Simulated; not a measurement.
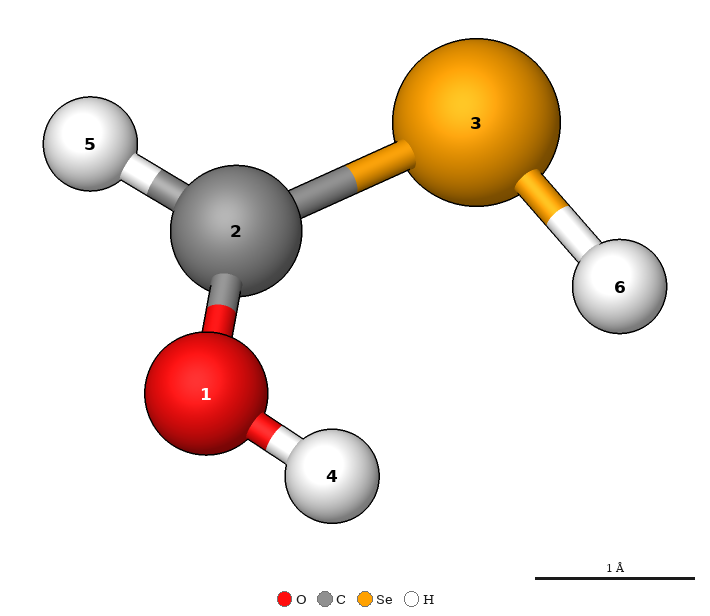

The species has charge +1 and is a spin singlet. The computed structure is the end point of a PBE0-D4/def2-TZVP optimisation. No frequency run is at hand to confirm it as a minimum.

Estimate the angles C2–O1–H4, O1–C2–Se3, O1–C2–H5, Se3–C2–H5, C2–Se3–H6.

```json
{"angle": "C2–O1–H4", "degrees": "116.2"}
{"angle": "O1–C2–Se3", "degrees": "131.1"}
{"angle": "O1–C2–H5", "degrees": "113.3"}
{"angle": "Se3–C2–H5", "degrees": "115.6"}
{"angle": "C2–Se3–H6", "degrees": "95.4"}
```

The PBE0-D4/def2-TZVP relaxation behind this (6 atoms in its input) took 30 s on 2 threads of Intel Xeon Platinum 8259CL. The host was shared, so the time is rough. The program was a development build.
